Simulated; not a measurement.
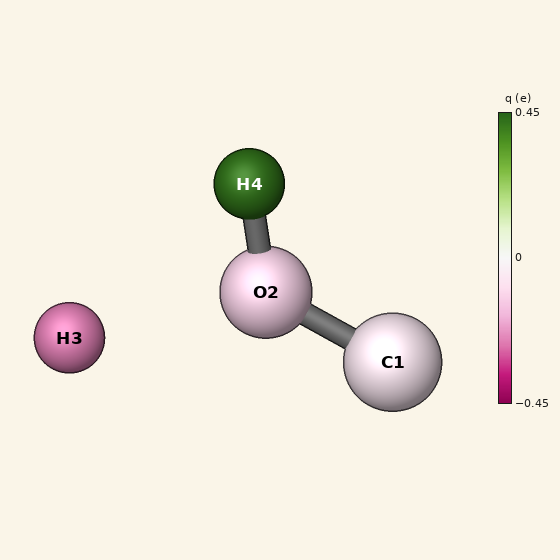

Atoms are coloured by their Mulliken charges. Computed geometry: PBE0-D4/def2-TZVP optimisation. No frequency run is at hand to confirm it as a minimum. Method: RKS PBE0-D4/def2-TZVP.

**Which atom carries the highest charge (most positive or least negative)?**

H4 (0.43 e).

**And the lowest?**

H3 (−0.25 e).

List the Mulliken charges.

```csv
atom,value (e)
C1,−0.06
O2,−0.11
H3,−0.25
H4,0.43
```

Mulliken values depend strongly on the basis set and can even reverse the polarity of a bond.

Time and hardware: the PBE0-D4/def2-TZVP run behind this (4 atoms in its input) took 4.4 s of wall time on 2 threads of Arm Neoverse V1. The host was shared, and the program was a development build.
